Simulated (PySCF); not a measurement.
**Single-point calculation, with input and output: IBr**

- system: IBr
- method: RHF/def2-svp, casci (PySCF 2.14.0)

Some settings of this run were made unusual or wrong on purpose. Figures and captions count atoms from 1; the log counts them from 0 in places.

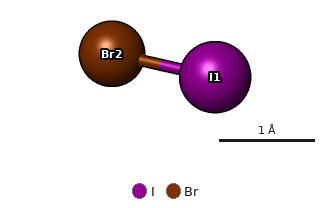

The structure as given in the input (ball-and-stick view, seen at a tilt; atoms are numbered from 1 in the order of the input).

Input:
```python
from pyscf import gto, scf, mcscf

mol = gto.M(
    atom='I 0 0 0; Br 0 0 2.304',
    basis='def2-svp',
    ecp={'I': 'def2-svp'},
    charge=0,
    spin=0,
    unit='bohr',
    verbose=4,
)
mf = scf.RHF(mol)
mf.kernel()
mc = mcscf.CASCI(mf, 4, 4)
mc.kernel()
mc.analyze()
mf.dip_moment()
print('orbital energies (hartree):', mf.mo_energy[..., max(0, mol.nelec[1]-3):mol.nelec[0]+3].round(4))
```

Launch command:
```bash
OMP_NUM_THREADS=1 python input.py
```

What the program printed:
```
PySCF version 2.14.0

[INPUT] verbose = 4
[INPUT] num. atoms = 2
[INPUT] num. electrons = 60
[INPUT] charge = 0
[INPUT] spin (= nelec alpha-beta = 2S) = 0
[INPUT] symmetry False subgroup None
[INPUT] Mole.unit = bohr
[INPUT] Symbol           X                Y                Z      unit          X                Y                Z       unit  Magmom
[INPUT]  1 I      0.000000000000   0.000000000000   0.000000000000 AA    0.000000000000   0.000000000000   0.000000000000 Bohr   0.0
[INPUT]  2 Br     0.000000000000   0.000000000000   1.219224293960 AA    0.000000000000   0.000000000000   2.304000000000 Bohr   0.0

nuclear repulsion = 379.774305555556
number of shells = 22
number of NR pGTOs = 135
number of NR cGTOs = 58
basis = def2-svp
ecp = {'I': 'def2-svp'}

******** <class 'pyscf.scf.hf.RHF'> ********
method = RHF
initial guess = minao
damping factor = 0
level_shift factor = 0
DIIS = <class 'pyscf.scf.diis.CDIIS'>
diis_start_cycle = 1
diis_space = 8
diis_damp = 0
SCF conv_tol = 1e-09
SCF conv_tol_grad = None
SCF max_cycles = 50
direct_scf = True
direct_scf_tol = 1e-13
Set gradient conv threshold to 3.16228e-05
Initial guess from minao.
init E= -2839.96573312518
  HOMO = -0.83802143645825  LUMO = -0.402869372342202  gap/eV = 11.84109
cycle= 1 E= -2863.9864937302  delta_E=  -24  |g|= 2.15  |ddm|= 8.78
  HOMO = -0.0761812141949326  LUMO = 0.321306542668644  gap/eV = 10.81619
cycle= 2 E= -2864.66052761316  delta_E= -0.674  |g|= 0.871  |ddm|= 6.86
  HOMO = -0.251545102418888  LUMO = 0.225723078760034  gap/eV = 12.98713
cycle= 3 E= -2864.77930577118  delta_E= -0.119  |g|= 0.0508  |ddm|= 1.66
  HOMO = -0.261664565764888  LUMO = 0.227230894929804  gap/eV = 13.30352
cycle= 4 E= -2864.78016450328  delta_E= -0.000859  |g|= 0.0119  |ddm|= 0.227
  HOMO = -0.262023278888357  LUMO = 0.226222258954145  gap/eV = 13.28584
cycle= 5 E= -2864.78020890913  delta_E= -4.44e-05  |g|= 0.00445  |ddm|= 0.0449
  HOMO = -0.262474133786598  LUMO = 0.225955506662189  gap/eV = 13.29085
cycle= 6 E= -2864.78021392125  delta_E= -5.01e-06  |g|= 0.000858  |ddm|= 0.0198
  HOMO = -0.262454520326963  LUMO = 0.225989522168  gap/eV = 13.29124
cycle= 7 E= -2864.7802143357  delta_E= -4.14e-07  |g|= 0.000183  |ddm|= 0.00822
  HOMO = -0.262455633010823  LUMO = 0.225985782958993  gap/eV = 13.29117
cycle= 8 E= -2864.78021436831  delta_E= -3.26e-08  |g|= 4.26e-05  |ddm|= 0.00276
  HOMO = -0.262461272135418  LUMO = 0.225983930718158  gap/eV = 13.29127
cycle= 9 E= -2864.78021436933  delta_E= -1.03e-09  |g|= 9.15e-06  |ddm|= 0.000472
  HOMO = -0.262460321848583  LUMO = 0.225984599183924  gap/eV = 13.29126
cycle= 10 E= -2864.78021436938  delta_E= -4.68e-11  |g|= 1.36e-06  |ddm|= 6.88e-05
  HOMO = -0.262460238691268  LUMO = 0.225984629022633  gap/eV = 13.29126
```

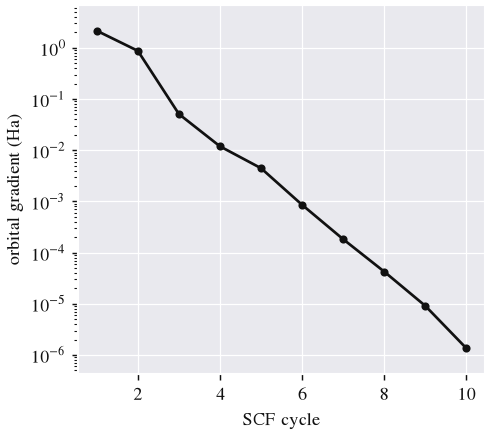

Convergence of the self-consistent field: orbital gradient against the SCF cycle. The residual falls at every step.

```
Extra cycle  E= -2864.78021436939  delta_E= -5e-12  |g|= 4.69e-07  |ddm|= 4.96e-06
converged SCF energy = -2864.78021436939

******** <class 'pyscf.mcscf.casci.CASCI'> ********
CAS (2e+2e, 4o), ncore = 28, nvir = 26
natorb = False
canonicalization = True
sorting_mo_energy = False
******** <class 'pyscf.fci.direct_spin1.FCISolver'> ********
max. cycles = 200
conv_tol = 1e-08
davidson only = False
linear dependence = 1e-12
level shift = 0.001
max iter space = 12
nroots = 1
pspace_size = 400
spin = None
Density matrix diagonal elements [1.99731627e+00 1.99876423e+00 1.22632566e-03 2.69317875e-03]
CASCI converged
CASCI E = -2864.78162756279  E(CI) = -2.93097504424895  S^2 = 0.0000000
Natural occ [1.99929671e+00 1.99678420e+00 2.69276036e-03 1.22632566e-03]
Natural orbital (expansion on meta-Lowdin AOs) in CAS space
               #1        #2        #3        #4
0 I 4s           0.00000   0.00000  -0.00000  -0.00611
0 I 5s          -0.00000  -0.00000  -0.00000  -0.09806
0 I 6s           0.00000   0.00000   0.00000   0.38562
0 I 7s          -0.00000   0.00000  -0.00000  -0.13128
0 I 4px         -0.00000  -0.00000   0.00000   0.03435
0 I 4py          0.05995  -0.08156   0.06348  -0.00000
0 I 4pz          0.08159   0.05993  -0.04665   0.00000
0 I 5px         -0.00000  -0.00000  -0.00000  -0.05151
0 I 5py         -0.03788   0.05153  -0.03666   0.00000
0 I 5pz         -0.05155  -0.03786   0.02694  -0.00000
0 I 6px          0.00000   0.00000  -0.00000  -0.30987
0 I 6py         -0.50680   0.68974   0.10287  -0.00000
0 I 6pz          0.68969   0.50683   0.07559  -0.00000
0 I 7px         -0.00000   0.00000   0.00000   0.65757
0 I 7py         -0.00017  -0.00003  -0.57226   0.00000
0 I 7pz          0.00024  -0.00002  -0.42051   0.00000
0 I 4dxy        -0.13591  -0.09990  -0.06764   0.00000
0 I 4dyz        -0.00000   0.00000   0.00000   0.20630
0 I 4dz^2       -0.09987   0.13595   0.09205  -0.00000
0 I 4dxz         0.00000   0.00000  -0.00000  -0.00000
0 I 4dx2-y2      0.00000   0.00000  -0.00000   0.00000
0 I 5dxy        -0.08641  -0.06355  -0.12742   0.00000
0 I 5dyz        -0.00000   0.00000   0.00000   0.22354
0 I 5dz^2        0.06349  -0.08649  -0.17340   0.00000
0 I 5dxz        -0.00000  -0.00000   0.00000   0.00000
0 I 5dx2-y2      0.00000   0.00000  -0.00000   0.00000
1 Br 1s          0.00000   0.00000   0.00000   0.00057
1 Br 2s          0.00000   0.00000  -0.00000  -0.00177
1 Br 3s          0.00000  -0.00000   0.00000   0.02533
1 Br 4s         -0.00000  -0.00000  -0.00000   0.00367
1 Br 5s          0.00000   0.00000   0.00000   0.41629
1 Br 2px         0.00020  -0.00027  -0.00024   0.00000
1 Br 2py         0.00027   0.00020   0.00018  -0.00000
1 Br 2pz         0.00000   0.00000   0.00000   0.00056
1 Br 3px        -0.00418   0.00569   0.00114  -0.00000
1 Br 3py        -0.00569  -0.00418  -0.00084   0.00000
1 Br 3pz         0.00000   0.00000   0.00000   0.00297
1 Br 4px         0.20286  -0.27598   0.19737  -0.00000
1 Br 4py         0.27607   0.20280  -0.14503   0.00000
1 Br 4pz         0.00000   0.00000   0.00000   0.01988
1 Br 5px        -0.08162   0.11122   0.32563  -0.00000
1 Br 5py        -0.11107  -0.08173  -0.23928   0.00000
1 Br 5pz         0.00000   0.00000  -0.00000  -0.15431
1 Br 3dxy       -0.00000  -0.00000   0.00000  -0.00000
1 Br 3dyz        0.00119   0.00087   0.00305  -0.00000
1 Br 3dz^2      -0.00000  -0.00000  -0.00000  -0.00707
1 Br 3dxz        0.00087  -0.00119  -0.00416   0.00000
1 Br 3dx2-y2     0.00000   0.00000  -0.00000  -0.00000
1 Br 4dxy       -0.00000   0.00000   0.00000  -0.00000
1 Br 4dyz       -0.21872  -0.16060   0.25405  -0.00000
1 Br 4dz^2       0.00000   0.00000  -0.00000   0.01816
1 Br 4dxz       -0.16072   0.21856  -0.34573   0.00000
1 Br 4dx2-y2    -0.00000  -0.00000  -0.00000   0.00000
1 Br 5dxy        0.00000   0.00000   0.00000  -0.00000
1 Br 5dyz        0.04492   0.03303   0.03917  -0.00000
1 Br 5dz^2      -0.00000  -0.00000   0.00000   0.03286
1 Br 5dxz        0.03301  -0.04494  -0.05330   0.00000
1 Br 5dx2-y2    -0.00000  -0.00000  -0.00000  -0.00000
<mo_coeff-mcscf|mo_coeff-hf>  1      1        1.00000000
<mo_coeff-mcscf|mo_coeff-hf>  2      2        1.00000000
<mo_coeff-mcscf|mo_coeff-hf>  3      3        1.00000000
<mo_coeff-mcscf|mo_coeff-hf>  4      4        0.98141921
<mo_coeff-mcscf|mo_coeff-hf>  5      5        0.98141921
<mo_coeff-mcscf|mo_coeff-hf>  6      6        1.00000000
<mo_coeff-mcscf|mo_coeff-hf>  7      7        1.00000000
<mo_coeff-mcscf|mo_coeff-hf>  8      8        1.00000000
<mo_coeff-mcscf|mo_coeff-hf>  9      9       -0.66891591
<mo_coeff-mcscf|mo_coeff-hf>  9      10       0.74333808
<mo_coeff-mcscf|mo_coeff-hf>  10     9        0.74333808
<mo_coeff-mcscf|mo_coeff-hf>  10     10       0.66891591
<mo_coeff-mcscf|mo_coeff-hf>  11     11       1.00000000
<mo_coeff-mcscf|mo_coeff-hf>  12     12       0.99350864
<mo_coeff-mcscf|mo_coeff-hf>  13     13       0.99350864
<mo_coeff-mcscf|mo_coeff-hf>  14     14       1.00000000
<mo_coeff-mcscf|mo_coeff-hf>  15     16       0.99165763
<mo_coeff-mcscf|mo_coeff-hf>  16     15       0.99165763
<mo_coeff-mcscf|mo_coeff-hf>  17     18       0.93799722
<mo_coeff-mcscf|mo_coeff-hf>  18     17       0.93799722
<mo_coeff-mcscf|mo_coeff-hf>  19     19       1.00000000
<mo_coeff-mcscf|mo_coeff-hf>  20     21       0.98888058
<mo_coeff-mcscf|mo_coeff-hf>  21     20       0.98888058
<mo_coeff-mcscf|mo_coeff-hf>  22     22       0.96245448
<mo_coeff-mcscf|mo_coeff-hf>  23     23       0.96245447
<mo_coeff-mcscf|mo_coeff-hf>  24     24       1.00000000
<mo_coeff-mcscf|mo_coeff-hf>  25     25       0.77702663
<mo_coeff-mcscf|mo_coeff-hf>  25     26       0.62946772
<mo_coeff-mcscf|mo_coeff-hf>  26     25      -0.62946772
<mo_coeff-mcscf|mo_coeff-hf>  26     26       0.77702663
<mo_coeff-mcscf|mo_coeff-hf>  27     27       0.99999999
<mo_coeff-mcscf|mo_coeff-hf>  28     28       0.99999999
<mo_coeff-mcscf|mo_coeff-hf>  29     29       1.00000000
<mo_coeff-mcscf|mo_coeff-hf>  30     30       1.00000000
<mo_coeff-mcscf|mo_coeff-hf>  31     31       1.00000000
<mo_coeff-mcscf|mo_coeff-hf>  32     32       1.00000000
<mo_coeff-mcscf|mo_coeff-hf>  33     33       0.99999999
<mo_coeff-mcscf|mo_coeff-hf>  34     34       0.89224878
<mo_coeff-mcscf|mo_coeff-hf>  34     35      -0.45154407
<mo_coeff-mcscf|mo_coeff-hf>  35     34       0.45154408
<mo_coeff-mcscf|mo_coeff-hf>  35     35       0.89224881
<mo_coeff-mcscf|mo_coeff-hf>  36     36       0.99999996
<mo_coeff-mcscf|mo_coeff-hf>  37     37       0.99999970
<mo_coeff-mcscf|mo_coeff-hf>  38     38       0.99999970
<mo_coeff-mcscf|mo_coeff-hf>  39     39       0.98922469
<mo_coeff-mcscf|mo_coeff-hf>  40     40       0.98922471
<mo_coeff-mcscf|mo_coeff-hf>  41     41       0.99775303
<mo_coeff-mcscf|mo_coeff-hf>  42     42       0.99775305
<mo_coeff-mcscf|mo_coeff-hf>  43     44       0.93979536
<mo_coeff-mcscf|mo_coeff-hf>  44     43       0.93979537
<mo_coeff-mcscf|mo_coeff-hf>  45     45       0.99999998
<mo_coeff-mcscf|mo_coeff-hf>  46     46       0.74627506
<mo_coeff-mcscf|mo_coeff-hf>  46     47      -0.66563769
<mo_coeff-mcscf|mo_coeff-hf>  47     46       0.66563769
<mo_coeff-mcscf|mo_coeff-hf>  47     47       0.74627506
<mo_coeff-mcscf|mo_coeff-hf>  48     48       1.00000000
<mo_coeff-mcscf|mo_coeff-hf>  49     49       1.00000000
<mo_coeff-mcscf|mo_coeff-hf>  50     50      -0.56022025
<mo_coeff-mcscf|mo_coeff-hf>  50     51       0.82834369
<mo_coeff-mcscf|mo_coeff-hf>  51     50       0.82834369
<mo_coeff-mcscf|mo_coeff-hf>  51     51       0.56022025
<mo_coeff-mcscf|mo_coeff-hf>  52     52       0.77925220
<mo_coeff-mcscf|mo_coeff-hf>  52     53      -0.62671046
<mo_coeff-mcscf|mo_coeff-hf>  53     52       0.62671046
<mo_coeff-mcscf|mo_coeff-hf>  53     53       0.77925220
<mo_coeff-mcscf|mo_coeff-hf>  54     54       1.00000000
<mo_coeff-mcscf|mo_coeff-hf>  55     55       0.92534141
<mo_coeff-mcscf|mo_coeff-hf>  56     56       0.92534141
<mo_coeff-mcscf|mo_coeff-hf>  57     57       1.00000000
<mo_coeff-mcscf|mo_coeff-hf>  58     58       1.00000000
** Largest CI components **
  [alpha occ-orbitals] [beta occ-orbitals]            CI coefficient
  [0 1]                [0 1]                           0.999019890654
 ** Mulliken pop on meta-lowdin orthogonal AOs  **
 ** Mulliken pop  **
pop of  0 I 4s            1.78056
pop of  0 I 5s            1.93849
pop of  0 I 6s            0.15491
pop of  0 I 7s            0.10873
pop of  0 I 4px           0.04290
pop of  0 I 4py           0.42967
pop of  0 I 4pz           0.42968
pop of  0 I 5px           1.88521
pop of  0 I 5py           1.61004
pop of  0 I 5pz           1.61004
pop of  0 I 6px           0.08404
pop of  0 I 6py           1.68671
pop of  0 I 6pz           1.68719
pop of  0 I 7px           0.22830
pop of  0 I 7py           0.05018
pop of  0 I 7pz           0.04977
pop of  0 I 4dxy          1.88178
pop of  0 I 4dyz          1.81393
pop of  0 I 4dz^2         1.88178
pop of  0 I 4dxz          1.76973
pop of  0 I 4dx2-y2       1.99750
pop of  0 I 5dxy          0.11926
pop of  0 I 5dyz          0.10006
pop of  0 I 5dz^2         0.11930
pop of  0 I 5dxz          0.20586
pop of  0 I 5dx2-y2       0.00241
pop of  1 Br 1s           1.99999
pop of  1 Br 2s           1.99988
pop of  1 Br 3s           1.99442
pop of  1 Br 4s           1.94854
pop of  1 Br 5s           0.06847
pop of  1 Br 2px          1.99999
pop of  1 Br 2py          1.99999
pop of  1 Br 2pz          1.99997
pop of  1 Br 3px          1.99989
pop of  1 Br 3py          1.99989
pop of  1 Br 3pz          1.99966
pop of  1 Br 4px          1.87416
pop of  1 Br 4py          1.87424
pop of  1 Br 4pz          1.74278
pop of  1 Br 5px          0.04939
pop of  1 Br 5py          0.04924
pop of  1 Br 5pz          0.05754
pop of  1 Br 3dxy         1.99998
pop of  1 Br 3dyz         1.99943
pop of  1 Br 3dz^2        1.99653
pop of  1 Br 3dxz         1.99943
pop of  1 Br 3dx2-y2      1.99998
pop of  1 Br 4dxy         0.00003
pop of  1 Br 4dyz         0.29049
pop of  1 Br 4dz^2        0.04844
pop of  1 Br 4dxz         0.29052
pop of  1 Br 4dx2-y2      0.02387
pop of  1 Br 5dxy         0.00007
pop of  1 Br 5dyz         0.00835
pop of  1 Br 5dz^2        0.00787
pop of  1 Br 5dxz         0.00835
pop of  1 Br 5dx2-y2      0.00057
 ** Mulliken atomic charges  **
charge of    0I =      1.33197
charge of    1Br =     -1.33197
Mulliken spin population analysis on meta-Lowdin AOs:
 ** Mulliken pop on meta-lowdin orthogonal AOs  **
 ** Mulliken pop  **
pop of  0 I 4s            0.00000
pop of  0 I 5s            0.00000
pop of  0 I 6s            0.00000
pop of  0 I 7s           -0.00000
pop of  0 I 4px           0.00000
pop of  0 I 4py           0.00000
pop of  0 I 4pz           0.00000
pop of  0 I 5px           0.00000
pop of  0 I 5py           0.00000
pop of  0 I 5pz           0.00000
pop of  0 I 6px           0.00000
pop of  0 I 6py          -0.00000
pop of  0 I 6pz           0.00000
pop of  0 I 7px           0.00000
pop of  0 I 7py          -0.00000
pop of  0 I 7pz          -0.00000
pop of  0 I 4dxy         -0.00000
pop of  0 I 4dyz          0.00000
pop of  0 I 4dz^2        -0.00000
pop of  0 I 4dxz         -0.00000
pop of  0 I 4dx2-y2      -0.00000
pop of  0 I 5dxy          0.00000
pop of  0 I 5dyz          0.00000
pop of  0 I 5dz^2         0.00000
pop of  0 I 5dxz         -0.00000
pop of  0 I 5dx2-y2       0.00000
pop of  1 Br 1s          -0.00000
pop of  1 Br 2s           0.00000
pop of  1 Br 3s          -0.00000
pop of  1 Br 4s          -0.00000
pop of  1 Br 5s          -0.00000
pop of  1 Br 2px          0.00000
pop of  1 Br 2py          0.00000
pop of  1 Br 2pz         -0.00000
pop of  1 Br 3px          0.00000
pop of  1 Br 3py          0.00000
pop of  1 Br 3pz         -0.00000
pop of  1 Br 4px         -0.00000
pop of  1 Br 4py          0.00000
pop of  1 Br 4pz          0.00000
pop of  1 Br 5px         -0.00000
pop of  1 Br 5py          0.00000
pop of  1 Br 5pz         -0.00000
pop of  1 Br 3dxy         0.00000
pop of  1 Br 3dyz         0.00000
pop of  1 Br 3dz^2       -0.00000
pop of  1 Br 3dxz         0.00000
pop of  1 Br 3dx2-y2      0.00000
pop of  1 Br 4dxy         0.00000
pop of  1 Br 4dyz         0.00000
pop of  1 Br 4dz^2        0.00000
pop of  1 Br 4dxz        -0.00000
pop of  1 Br 4dx2-y2     -0.00000
pop of  1 Br 5dxy        -0.00000
pop of  1 Br 5dyz         0.00000
pop of  1 Br 5dz^2        0.00000
pop of  1 Br 5dxz         0.00000
pop of  1 Br 5dx2-y2     -0.00000
 ** Mulliken atomic charges  **
charge of    0I =     25.00000
charge of    1Br =     35.00000
spop of 0 I 4s          0.00000
spop of 0 I 5s          0.00000
spop of 0 I 6s          0.00000
spop of 0 I 7s         -0.00000
spop of 0 I 4px         0.00000
spop of 0 I 4py         0.00000
spop of 0 I 4pz         0.00000
spop of 0 I 5px         0.00000
spop of 0 I 5py         0.00000
spop of 0 I 5pz         0.00000
spop of 0 I 6px         0.00000
spop of 0 I 6py        -0.00000
spop of 0 I 6pz         0.00000
spop of 0 I 7px         0.00000
spop of 0 I 7py        -0.00000
spop of 0 I 7pz        -0.00000
spop of 0 I 4dxy       -0.00000
spop of 0 I 4dyz        0.00000
spop of 0 I 4dz^2      -0.00000
spop of 0 I 4dxz       -0.00000
spop of 0 I 4dx2-y2    -0.00000
spop of 0 I 5dxy        0.00000
spop of 0 I 5dyz        0.00000
spop of 0 I 5dz^2       0.00000
spop of 0 I 5dxz       -0.00000
spop of 0 I 5dx2-y2     0.00000
spop of 1 Br 1s        -0.00000
spop of 1 Br 2s         0.00000
spop of 1 Br 3s        -0.00000
spop of 1 Br 4s        -0.00000
spop of 1 Br 5s        -0.00000
spop of 1 Br 2px        0.00000
spop of 1 Br 2py        0.00000
spop of 1 Br 2pz       -0.00000
spop of 1 Br 3px        0.00000
spop of 1 Br 3py        0.00000
spop of 1 Br 3pz       -0.00000
spop of 1 Br 4px       -0.00000
spop of 1 Br 4py        0.00000
spop of 1 Br 4pz        0.00000
spop of 1 Br 5px       -0.00000
spop of 1 Br 5py        0.00000
spop of 1 Br 5pz       -0.00000
spop of 1 Br 3dxy       0.00000
spop of 1 Br 3dyz       0.00000
spop of 1 Br 3dz^2     -0.00000
spop of 1 Br 3dxz       0.00000
spop of 1 Br 3dx2-y2    0.00000
spop of 1 Br 4dxy       0.00000
spop of 1 Br 4dyz       0.00000
spop of 1 Br 4dz^2      0.00000
spop of 1 Br 4dxz      -0.00000
spop of 1 Br 4dx2-y2   -0.00000
spop of 1 Br 5dxy      -0.00000
spop of 1 Br 5dyz       0.00000
spop of 1 Br 5dz^2      0.00000
spop of 1 Br 5dxz       0.00000
spop of 1 Br 5dx2-y2   -0.00000
Mulliken atomic spins:
spin of  0I =      0.00000
spin of  1Br =      0.00000
Dipole moment(X, Y, Z, Debye):  0.00000,  0.00000,  1.92004
orbital energies (hartree): [-0.473  -0.2625 -0.2625  0.226   0.3701  0.3701]
```

What the run reported:

```tsv
quantity	value
outcome	converged
SCF energy	−2864.780214 hartree
dipole moment	1.92 D
hardware	1 CPU thread, shared host
wall time	1.7 s
```

Some settings of this run were drawn to be unusual or wrong. It converged; results that depend on the unusual settings are not reference values.

Hardware: one thread of Arm Neoverse V1. The machine was shared with other jobs.
